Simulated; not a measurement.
## What other settings do to the phonons of ZrSeS monolayer, Janus

Wanted: the effect of changed and faulty phonon settings on ZrSeS monolayer, Janus.

Main program and level: unnamed code; DFT PBEsol, scalar-relativistic, plane waves, PAW; PAW set soft_1.

## 1. Starting point

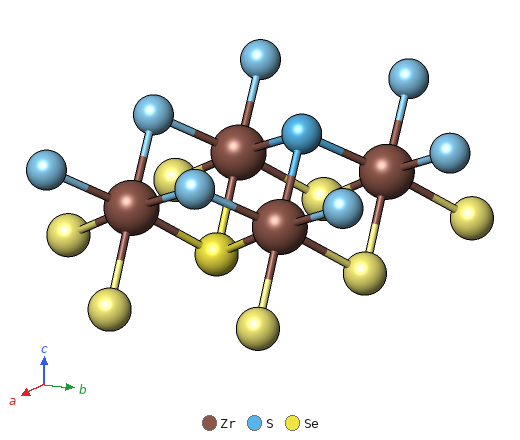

The cell as given, from a free direction (zirconium brown, sulfur blue, selenium yellow). Some periodic images of atoms are drawn too.

The cell holds 3 atoms: 1 Zr, 1 S and 1 Se. Its edges and angles: a = 3.685 Å, b = 3.685 Å, c = 30.000 Å, α = 90.0°, β = 90.0°, γ = 120.0°. It derives from ZrSeS. Vacuum lies along c.

## 2. Linear response at the zone centre

The cell comes from relaxations at this level that are not shown. The zone centre comes first: it holds the modes that light can see, as far as symmetry allows. The response to a homogeneous field gives the Born charges and the dielectric tensor, and its change with displacement the Raman tensors.

Contents of input.yaml:

```yaml
crystal:
  lattice:
    - [3.6853340602, 0.0, 0.0]
    - [-1.8426670301, 3.1915929175, 0.0]
    - [0.0, 0.0, 30.0]
  atoms:
    - { symbol: Zr, position: [0.0, 0.0, 0.3349282249] }
    - { symbol: S, position: [0.3333333333, 0.6666666667, 0.3812583973] }
    - { symbol: Se, position: [0.6666666667, 0.3333333333, 0.2804800446] }
  periodic: [true, true, false]
kpoints:
  mp_grid: { grid: [12, 12, 1] }
hamiltonian:
  xc: pbesol
  pseudopotentials: { kind: paw, paw: { folder: soft_1 }, xc_functional: pbe }
scf:
  occupations: { method: fixed }
output:
  eigenvalues: true
phonons:
  method: dfpt
  dielectric: true
  raman: true
```

Command:

```
$ dft run input.yaml --threads 4 --pin off --max-ram 16384MiB --backend cpu --events-out ev --progress --plain --runs-dir out
```

Numbers of over 12 decimals in the logs are rounded to 6 here.

What it wrote:

```text
Warning: phonons.dielectric: true without phonons.rigid_motions: the static dielectric tensor ε⁰ will be withheld (ε∞, Z* and the rows of modes are given); for a crystal or a slab, whose only rigid motions are the translations, set phonons.rigid_motions: translations
Engine: dft, aarch64-unknown-linux-gnu
Pseudopotentials: kind: paw
Pseudopotential: Zr, paw, valence charge 12, recommended cutoff 420 eV (normal), soft_1/Zr.paw
Pseudopotential: S, paw, valence charge 6, recommended cutoff 420 eV (normal), soft_1/S.paw
Pseudopotential: Se, paw, valence charge 16, recommended cutoff 420 eV (normal), soft_1/Se.paw
Functional definition: PBEsol
  exchange = pbesol_x
  correlation = pbesol_c
Crystal: 3 atoms, lattice volume = 352.863 Å³
Basis set: ecut = 420 eV, 6905 PW (Γ), exchange–correlation on 50×50×432 points (8 copies of the dense FFT grid, shifted against one another)
Bands: 21, of which v1, the nominal top of the filled ones, is band 17 counted from 1 (16 counted from 0)
Symmetry: 6 space group operations
k-points: 43 of 144 (irreducible under 2 space group operations, time reversal used)
Non-local potential: Zr, projectors of the file, l = 0: 3, l = 1: 2, l = 2: 2, l = 3: 1
Non-local potential: S, projectors of the file, l = 0: 2, l = 1: 2, l = 2: 1
Non-local potential: Se, projectors of the file, l = 0: 2, l = 1: 2, l = 2: 3, l = 3: 1
PAW form: soft (Blöchl's): semilocal exchange-correlation on the pseudo side does not see the compensation charge
PAW frozen core: Zr, regenerated for the run's functional, and the local potential with it (the file was generated under x = pbe(κ = 0.804, μ = 0.219515), c = pbe(β = 0.066725))
PAW frozen core: S, regenerated for the run's functional, and the local potential with it (the file was generated under x = pbe(κ = 0.804, μ = 0.219515), c = pbe(β = 0.066725))
PAW frozen core: Se, regenerated for the run's functional, and the local potential with it (the file was generated under x = pbe(κ = 0.804, μ = 0.219515), c = pbe(β = 0.066725))
PAW one-centre angular grid: Zr, 590 points (default); XC on 64 Gauss nodes
PAW one-centre angular grid: S, 110 points (default); XC on 64 Gauss nodes
PAW one-centre angular grid: Se, 590 points (default); XC on 64 Gauss nodes
Initial density: superposition of atomic densities (neutral atoms: chi_scale 0, normalization atom)
Initial wavefunctions: pseudopotential atomic-orbital guess
Functional: x = pbesol(κ = 0.804, μ = 0.123457), c = pbesol(β = 0.046)
SCF iter   1: F=—  HF=-10442.752227 eV  |F-HF|=—  |Δ(HF+E_count)|=         —  Δρ=1.92e-2  dr2=2.04e0  ethr=3.10e-3  ⟨swp⟩=7.5  Hψ=5307  notcnv=0  defer=83
preconditioner: auto → none  [insulator: Δε(μ)=1.204 eV  Ē_g=8.253 eV  n_scr=16 (ndim 8)  ℏωp=7.9 eV  f_vac=0.765  ε∞_Penn≈1.9]
SCF iter   2: F=—  HF=-10442.170771 eV  |F-HF|=—  |Δ(HF+E_count)|=   5.81e-1  Δρ=8.96e-3  dr2=3.77e-1  ethr=3.10e-3  ⟨swp⟩=4.5  Hψ=2554  notcnv=0  defer=81
SCF iter   3: F=—  HF=-10442.152289 eV  |F-HF|=—  |Δ(HF+E_count)|=   1.85e-2  Δρ=5.42e-3  dr2=3.05e-1  ethr=1.11e-3  ⟨swp⟩=4.1  Hψ=1806  notcnv=0  defer=86
SCF iter   4: F=—  HF=-10442.110056 eV  |F-HF|=—  |Δ(HF+E_count)|=   4.22e-2  Δρ=2.86e-3  dr2=7.15e-2  ethr=8.98e-4  ⟨swp⟩=3.7  Hψ=1418  notcnv=0  defer=86
SCF iter   5: F=—  HF=-10442.121768 eV  |F-HF|=—  |Δ(HF+E_count)|=   1.17e-2  Δρ=2.43e-3  dr2=1.93e-1  ethr=2.10e-4  ⟨swp⟩=4.1  Hψ=1824  notcnv=0  defer=86  recentre
SCF iter   6: F=—  HF=-10442.103112 eV  |F-HF|=—  |Δ(HF+E_count)|=   1.87e-2  Δρ=9.20e-4  dr2=8.46e-3  ethr=2.10e-4  ⟨swp⟩=3.7  Hψ=1537  notcnv=0  defer=86
SCF iter   7: F=—  HF=-10442.102279 eV  |F-HF|=—  |Δ(HF+E_count)|=   8.32e-4  Δρ=1.89e-4  dr2=1.63e-4  ethr=2.49e-5  ⟨swp⟩=3.1  Hψ=1527  notcnv=0  defer=86
SCF iter   8: F=—  HF=-10442.102287 eV  |F-HF|=—  |Δ(HF+E_count)|=   7.25e-6  Δρ=6.10e-5  dr2=2.32e-5  ethr=4.78e-7  ⟨swp⟩=3.7  Hψ=2155  notcnv=0  defer=86
SCF iter   9: F=—  HF=-10442.102284 eV  |F-HF|=—  |Δ(HF+E_count)|=   2.86e-6  Δρ=1.81e-5  dr2=9.05e-7  ethr=6.83e-8  ⟨swp⟩=3.0  Hψ=1467  notcnv=0  defer=86
SCF iter  10: F=—  HF=-10442.102362 eV  |F-HF|=—  |Δ(HF+E_count)|=   7.84e-5  Δρ=3.81e-6  dr2=1.49e-7  ethr=2.66e-9  ⟨swp⟩=3.6  Hψ=1777  notcnv=0  defer=84
[...]
SCF iter  12: F=—  HF=-10442.102362 eV  |F-HF|=—  |Δ(HF+E_count)|=   1.70e-9  Δρ=2.63e-7  dr2=2.35e-10  ethr=1.00e-11  ⟨swp⟩=3.3  Hψ=1825  notcnv=0  defer=84
SCF iter  13: F=—  HF=-10442.102362 eV  |F-HF|=—  |Δ(HF+E_count)|=  2.15e-10  Δρ=1.01e-7  dr2=2.25e-10  ethr=1.00e-12  ⟨swp⟩=20.3  Hψ=9007  notcnv=0
SCF iter  14: F=-10442.102362 eV  HF=-10442.102362 eV  |F-HF|=3.09e-11  |Δ(HF+E_count)|=  4.55e-11  Δρ=2.85e-8  dr2=3.88e-12  ethr=1.00e-12  ⟨swp⟩=7.8  Hψ=5279  notcnv=0
SCF 1 converged in 14 iterations: F = -10442.102362 eV  dr2 = 3.88e-12
  greatest PAW one-centre occupation: 1.000 electrons in one spin orbital (limit 2), on the Se atom at site 2 (counted from 0), in its partial waves of l = 2
DFPT response loops at Γ: preconditioner auto → none (the input reference at scf.mixing.eps_inf says where Resta's filter doesn't serve); β = 0.50; Broyden in place of MSR1
── the response to a field inside a basis, on 16×16×2 k-points: an SCF that follows is theirs, and a resumed run solves both again ──
Bands: 18, of which v1, the nominal top of the filled ones, is band 17 counted from 1 (16 counted from 0)
k-points: 136
Initial density: handed on by an earlier stage of this run
Initial wavefunctions: pseudopotential atomic-orbital guess (no wavefunctions were taken with the density)
Eigensolver: Dense (136 Hₖ)
SCF iter   1: F=—  HF=-10442.097902 eV  |F-HF|=—  |Δ(HF+E_count)|=         —  Δρ=5.04e-5  dr2=2.83e-6  ethr=1.00e-1
preconditioner: auto → none  [insulator: Δε(μ)=0.600 eV  Ē_g=6.173 eV  n_scr=16 (ndim 8)  ℏωp=7.9 eV  f_vac=0.774  ε∞_Penn≈2.6]
SCF iter   2: F=—  HF=-10442.097904 eV  |F-HF|=—  |Δ(HF+E_count)|=   1.38e-6  Δρ=2.71e-5  dr2=4.86e-6  ethr=8.32e-9
SCF iter   3: F=—  HF=-10442.097906 eV  |F-HF|=—  |Δ(HF+E_count)|=   1.93e-6  Δρ=2.67e-5  dr2=2.14e-5  ethr=8.32e-9  recentre
SCF iter   4: F=—  HF=-10442.097904 eV  |F-HF|=—  |Δ(HF+E_count)|=   1.98e-6  Δρ=8.29e-6  dr2=4.58e-7  ethr=8.32e-9
SCF iter   5: F=—  HF=-10442.097904 eV  |F-HF|=—  |Δ(HF+E_count)|=   1.09e-8  Δρ=3.39e-6  dr2=1.51e-8  ethr=1.35e-9
SCF iter   6: F=—  HF=-10442.097904 eV  |F-HF|=—  |Δ(HF+E_count)|=   6.09e-9  Δρ=8.46e-7  dr2=9.54e-10  ethr=4.43e-11
SCF iter   7: F=-10442.097904 eV  HF=-10442.097904 eV  |F-HF|=9.64e-11  |Δ(HF+E_count)|=  3.60e-10  Δρ=1.10e-7  dr2=2.37e-11  ethr=2.81e-12
SCF 1 converged in 7 iterations: F = -10442.097904 eV  dr2 = 2.37e-11
DFPT response loops at Γ: mixed as the last ones told, above
DFPT response loops at Γ: mixed as the last ones told, above
SCF converged after 14 iterations
Free energy (F): -10442.102362 eV
Harris-Foulkes:  -10442.102362 eV  (|F-HF|=3.09e-11)
Internal energy: -10442.102362 eV  (E = F + TS)
E sigma→0 (E₀):  -10442.102362 eV
Fermi energy:    -5.784075 eV
--- Per-component energies (eV) ---
  E_band       = -1003.805844
  E_kinetic    = 532.405263
  E_local      = -57408.078101  (includes V_loc(G=0)·N_el)
  E_nonlocal   = -243.688851
  E_hartree    = 28382.560102
  E_xc         = -326.718016
  E_vxc        = -355.791073  (∫ρ·V_xc dr)
  E_paw        = -5587.944563  (= ΣΔE_a)
  E_vpaw       = -293.773023  (= ΣTr[D̂ρ^β])
  E_aug_tail   = -0.000397  (compensation charges beyond the density's cutoff)
  E_ewald      = 24208.126078
  E_core_change = 1.236122  (= ΣΔE_core)
  E_smearing   = -0.000000  (= −TS)
  E_closure    = -0.000000  (closes the sum)
  Σ components = -10442.102362   (vs F -10442.102362, Δ=0.00e0)
--- Band table (eV; the first three rows and the last of 43) ---
  k-point 0: bands = [... 13 lower, -8.7145, -7.0440, -5.7841, -5.7841, -4.5881, -4.5881, -3.8033, -0.9779]
  k-point 1: bands = [... 13 lower, -8.6771, -6.8826, -6.3420, -6.0402, -4.5059, -4.2941, -3.6568, -1.4260]
  k-point 2: bands = [... 13 lower, -8.5889, -7.4276, -6.5780, -6.4451, -4.6090, -3.7939, -3.3662, -1.8407]
  k-point 42: bands = [... 13 lower, -8.7139, -8.2212, -8.0546, -7.2653, -4.0505, -3.5106, -2.7295, -1.5642]
--- Phonons (Γ-DFPT): 6 representative perturbations + reference, on 43 of 144 k-points (Σ response iterations 26) ---
  k mesh reduced under 2 symmetry operations, with k and −k counted as one. Each operation leaves every solved perturbation unchanged. A smaller set is not considered because the run solves the response to a homogeneous field
  ASR residual: 4.775e-5 → 0.000e0 eV/Å²; symmetrization residual: 1.228e-5 eV/Å²
  ASR residual per site (eV/Å²): 2.70e-5 4.78e-5 1.82e-5
  Γ frequencies (cm⁻¹): 0.00 0.00 0.00 116.59 116.59 223.06 223.06 227.61 319.45
  ε∞ (high-frequency dielectric tensor):
        3.798212     0.000000     0.000000
        0.000000     3.798212    -0.000000
        0.000000    -0.000000     1.165825
  α∞ (the layer's polarisability for a field applied outside it; Å, Gaussian; ε∞ is over the cell's 30.000 Å):
        6.680238     0.000000     0.000000
        0.000000     6.680238    -0.000000
        0.000000    -0.000000     0.395879
  ε⁰ (static dielectric tensor): not given — the deck does not say what the cell's rigid motions are, and on a molecule in a box or a wire the rigid rotations would enter the sum over the modes at Γ. For a crystal or a slab, whose only rigid motions are the translations, set phonons.rigid_motions: translations.
  Born effective charges Z* (e; rows j = field, columns β = displacement):
    site 0:
         7.33982   -0.00000    0.00000
        -0.00000    7.33982   -0.00000
         0.00000   -0.00000    0.33912
    site 1:
        -3.78036   -0.00000   -0.00000
         0.00000   -3.78036   -0.00000
        -0.00000    0.00000   -0.20030
    site 2:
        -3.55946    0.00000   -0.00000
         0.00000   -3.55946    0.00000
        -0.00000    0.00000   -0.13881
  Z* charge neutrality: 9.243e-4 e pre-enforcement
  solved inside a basis spanned on kpoints, on 16×16×2 k-points transformed towards the longest dipole: ε∞ is read to err by 1.5e-2, Z* by 4.9e-2 e (field_mesh: kpoints solves on kpoints); Z* is corrected for what the basis lacks
  Raman tensors (in the event stream and the table raman_tensors.tsv): an entry may err by 3.4e0 Å², one of the second-order susceptibility by 2.5e0 pm/V (basis, points and sum rule); their sum over the sites missed zero by 1.502e-3 Å² ahead of its enforcement
  optical modes at Γ without the LO–TO term, one row a degenerate level:
      ω (cm⁻¹)  modes    IR ((D/Å)²/amu)  static Raman (Å⁴/amu)  depolarisation
        116.59      2            33.4128               107.8416           0.750
        223.06      2            21.8079               178.6801           0.750
        227.61      1             0.0042              4517.0430           0.122
        319.45      1             0.0594              1194.1075           0.130
```

Elapsed: 13 min, on 4 threads of Arm Neoverse V1, shared host; peak memory 3.2 GiB; 51 min of CPU time.

In the SCF lines HF is the Harris–Foulkes energy and dr2 the Hartree energy of the density residual, in eV; the loop may stop once dr2 is under the threshold and the program's other checks hold. Hψ counts applications of the Hamiltonian.

Numbers from this step:

```yaml
gap_on_the_k_mesh: 0.5727 eV
sum_rule_residual_before_enforcement: 4.78e-5 eV/Å²
miss_of_the_charge_sum_rule: 9.24e-4 e
estimated_error_of_the_dielectric_tensor: 0.01476
estimated_error_of_the_born_charges: 0.04878 e
point_group: 3m
area_per_atom: 3.921 Å²
highest_optical_mode_at_the_zone_centre_no_lo_to_term: 319.4 cm⁻¹
lowest_optical_zone_centre_mode: 116.6 cm⁻¹
largest_born_charge_third_of_the_trace: 5.006 e
```

Without the LO-TO term. Patterns of degenerate modes are one choice out of their space. Modes at Γ, with each element's share of the kinetic energy:

| mode | frequency (cm⁻¹) | symmetry | Zr % | S % | Se % |
| --- | --- | --- | --- | --- | --- |
| 1 | 0.0 | acoustic | 45 | 16 | 39 |
| 2 | 0.0 | acoustic | 45 | 16 | 39 |
| 3 | 0.0 | acoustic | 45 | 16 | 39 |
| 4 | 116.6 | E | 48 | 0 | 52 |
| 5 | 116.6 | E | 48 | 0 | 52 |
| 6 | 223.1 | E | 7 | 84 | 9 |
| 7 | 223.1 | E | 7 | 84 | 9 |
| 8 | 227.6 | A1 | 22 | 18 | 60 |
| 9 | 319.4 | A1 | 33 | 66 | 1 |

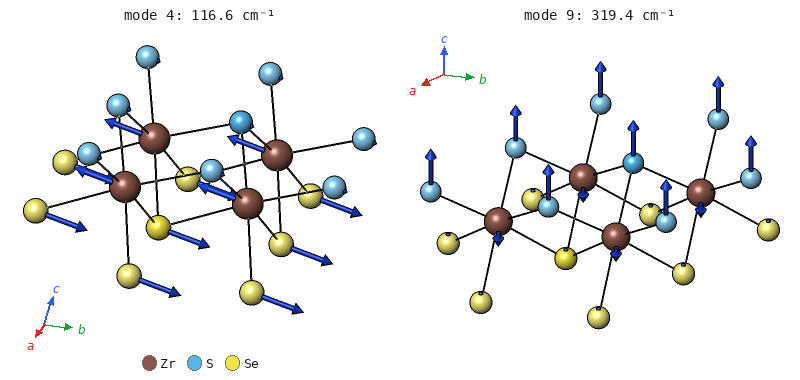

Displacement patterns of modes 4 and 9 at Γ; arrows are exaggerated. Some periodic images of atoms are drawn too.

Before it was imposed, the acoustic sum rule was missed by 4.8e-5 eV/Å² and the charge sum rule by 9.2e-4 e. Small misses are needed for a sound result but don't prove that mesh and cutoff are converged. The lowest optical mode is real, 117 cm⁻¹.

## 3. The dispersion

Stability and thermal properties need the whole zone. Linear response on a 6×6×1 q mesh gives force constants as far as a supercell of that size would, and the tensors from the zone-centre run are typed in so that the long-range dipole term is interpolated apart.

input.yaml, the sections that differ from step 2:

```yaml
phonons:
  method: dfpt
  qmesh: [6, 6, 1]
  temperatures: { t_max: 1000, t_step: 50 }
  qpath:
    path:
      - [0.0, 0.0, 0.0]
      - [0.5, 0.0, 0.0]
      - [0.33333333, 0.33333333, 0.0]
      - [0.0, 0.0, 0.0]
    npoints: 10
  isolated: true
  non_analytic_term:
    high_frequency_dielectric_tensor: [[3.7982, 0.0, 0.0], [0.0, 3.7982, 0.0], [0.0, 0.0, 1.1658]]
    born_effective_charges:
      - { species: Zr, tensor: [[7.3398, 0.0, 0.0], [0.0, 7.3398, 0.0], [0.0, 0.0, 0.3391]] }
      - { species: S, tensor: [[-3.7804, 0.0, 0.0], [0.0, -3.7804, 0.0], [0.0, 0.0, -0.2003]] }
      - { species: Se, tensor: [[-3.5595, 0.0, 0.0], [0.0, -3.5595, 0.0], [0.0, 0.0, -0.1388]] }
    source: "zone-centre run at this cell"
# crystal, kpoints, hamiltonian, scf, output: as in step 2
```

What it wrote:

```text
Warning: phonons: the dynamical matrix that this run interpolates holds no multipole term above the dipole-dipole one, and a site of this crystal is no centre of inversion, so its interpolated transverse optical and acoustic branches and sound speeds can stay off near Gamma, and the density of states and the thermodynamics with them. What a run solves at a wave vector of phonons.qpoints, Gamma apart, where the deck admits one, is free of this, and under fd what a larger phonons.supercell samples
[...]
Crystal: 3 atoms, lattice volume = 352.863 Å³
Basis set: ecut = 420 eV, 6905 PW (Γ), exchange–correlation on 50×50×432 points (8 copies of the dense FFT grid, shifted against one another)
Bands: 21, of which v1, the nominal top of the filled ones, is band 17 counted from 1 (16 counted from 0)
Symmetry: 6 space group operations
k-points: 19 of 144 (time reversal used)
[...]
SCF iter   1: F=—  HF=-10442.752597 eV  |F-HF|=—  |Δ(HF+E_count)|=         —  Δρ=1.92e-2  dr2=2.04e0  ethr=3.10e-3  ⟨swp⟩=7.4  Hψ=2347  notcnv=0  defer=36
[...]
SCF iter  15: F=-10442.102362 eV  HF=-10442.102362 eV  |F-HF|=9.28e-11  |Δ(HF+E_count)|=  3.64e-12  Δρ=1.80e-8  dr2=5.67e-12  ethr=1.00e-12  ⟨swp⟩=6.9  Hψ=2168  notcnv=0
SCF 1 converged in 15 iterations: F = -10442.102362 eV  dr2 = 5.67e-12
[...]
NSCF: frozen V_eff on 19 k-points
[...]
DFPT response loops at q = (0, 0, 0) (fractional): preconditioner auto → none (the input reference at scf.mixing.eps_inf says where Resta's filter doesn't serve); β = 0.50; Broyden in place of MSR1
[...]
SCF converged after 15 iterations
Free energy (F): -10442.102362 eV
[...]
Internal energy: -10442.102362 eV  (E = F + TS)
E sigma→0 (E₀):  -10442.102362 eV
Fermi energy:    -5.784075 eV
[...]
--- Band table (eV; the first three rows and the last of 19) ---
  k-point 0: bands = [... 13 lower, -8.7145, -7.0440, -5.7841, -5.7841, -4.5881, -4.5881, -3.8033, -0.9779]
  k-point 1: bands = [... 13 lower, -8.6771, -6.8826, -6.3420, -6.0402, -4.5059, -4.2941, -3.6568, -1.4260]
  k-point 2: bands = [... 13 lower, -8.5889, -7.4276, -6.5780, -6.4451, -4.6090, -3.7939, -3.3662, -1.8407]
  k-point 18: bands = [... 13 lower, -9.2858, -8.0902, -7.8777, -7.8117, -3.8111, -3.2924, -3.0386, -1.0919]
--- Phonons (Γ-DFPT): 6 representative perturbations + reference (Σ response iterations 27) ---
  ASR residual: 1.092e-5 → 0.000e0 eV/Å²; symmetrization residual: 3.593e-6 eV/Å²
  ASR residual per site (eV/Å²): 3.16e-6 1.09e-5 6.57e-7
  Γ frequencies (cm⁻¹): 0.00 0.00 0.00 116.59 116.59 223.06 223.06 227.61 319.45
--- Phonons (arbitrary-q DFPT): 7 irreducible q on the 6×6×1 mesh ---
  q = [0.0000, 0.0000, 0.0000] (star 1, of the zone-centre solve; hermiticity 4.75e-7, symmetrization 5.48e-12): -0.00 0.00 0.00 116.59 116.59 223.06 223.06 227.61 319.45
  q = [0.0000, 0.1667, 0.0000] (star 6, 9 solved perturbations on 78 of 144 k-point pairs; hermiticity 5.78e-7, symmetrization 5.32e-10): 17.83 50.66 82.43 123.71 179.56 220.54 223.04 294.04 309.54
[...]
q = [0.1667, 0.1667, 0.0000] (star 6, 6 solved perturbations in 666 linear systems a pass and spin channel, the states on 144 of 144 k-point pairs; hermiticity 7.42e-7, symmetrization 2.39e-10): 41.72 83.53 124.07 142.40 189.24 206.72 235.35 284.22 304.93
[...]
sum rule: each row above includes the acoustic sum rule's correction from the zone centre's row sums; it moved no ω² by more than (0.30 cm⁻¹)²
  mesh force constants: q→R imaginary residual 2.40e-18; ASR residual 1.092e-5 → 0.000e0 eV/Å²; symmetrization residual 8.882e-15 eV/Å²
  interpolated dispersion: 31 rows × 9 modes
  density of states and harmonic sums: on the 24×24×1 q-mesh, interpolated from the force constants of a 6×6×1 supercell (with the dipole–dipole term of supplied tensors)
  largest difference from the sums on the solved wave vectors: F 2.59e-2 eV, S 3.27e-5 and C_V 6.72e-6 eV/K
  zero-point energy: 0.100137 eV/cell   skipped modes (ω ≤ 0): 3   left out of the sums: 5.79e-4 of the cell's modes: C_V's classical limit lies that fraction below 3 k_B per atom; for a crystal, a wire or a layer, F and S can be off by more, and a phonons.interpolated_qmesh denser along its periods is the remedy for the sampling
```

The job ended after 20 min (4 threads; peak memory 2.8 GiB).

This step gave:

* sum-rule residual before enforcement: 1.09e-5 eV/Å²
* lowest frequency on the path: 0 cm⁻¹
* highest frequency on the path or at a solved wavevector: 319.5 cm⁻¹
* mean frequency: 179.7 cm⁻¹
* lowest mode on the q mesh (acoustic modes at Γ apart): 17.83 cm⁻¹
* zero-point energy per atom: 33.38 meV
* heat capacity at 300 K: 23.18 J/(mol atoms K)
* vibrational entropy at 300 K: 33.56 J/(mol atoms K)

Frequencies (cm⁻¹) solved at each irreducible wavevector; negative means imaginary. Frequencies by wavevector, by row:

| q in reciprocal lattice units | star | mode 1 | mode 2 | mode 3 | mode 4 | mode 5 | mode 6 | mode 7 | mode 8 | mode 9 |
| --- | --- | --- | --- | --- | --- | --- | --- | --- | --- | --- |
| 0 0 0 | 1 | 0 | 0 | 0 | 116.6 | 116.6 | 223.1 | 223.1 | 227.6 | 319.4 |
| 0 0.1667 0 | 6 | 17.8 | 50.7 | 82.4 | 123.7 | 179.6 | 220.5 | 223 | 294 | 309.5 |
| 0 0.3333 0 | 6 | 50.9 | 86.5 | 121.4 | 135.2 | 185.6 | 212.7 | 223.1 | 278.8 | 307.9 |
| 0 -0.5 0 | 3 | 60.9 | 97.8 | 117.7 | 147.1 | 176.7 | 217.1 | 223 | 284.9 | 300.1 |
| 0.1667 0.1667 0 | 6 | 41.7 | 83.5 | 124.1 | 142.4 | 189.2 | 206.7 | 235.3 | 284.2 | 304.9 |
| 0.1667 0.3333 0 | 12 | 57.4 | 116.5 | 143.3 | 154 | 180.2 | 208.1 | 243.6 | 280.5 | 297.6 |
| 0.3333 0.3333 0 | 2 | 57.5 | 141.5 | 142.8 | 172.2 | 176.9 | 201.4 | 255 | 281.8 | 287.9 |

Symmetry leaves 7 wavevectors to solve. The lowest mode among them, the acoustic zeros apart, lies at q = (0, 0.167, 0) and is real, 17.8 cm⁻¹.

(Part 1 of 2 ends here.)

[Logs are printed without paths, hosts, clocks, repeated set-up lines and the standing remarks that a program may print on its own settings, such as how far it seeks lower states.]

[Hosts, paths, dates, database ids (printed as entryN), source tags and the programs' standing remarks are cut or masked in the printed files.]
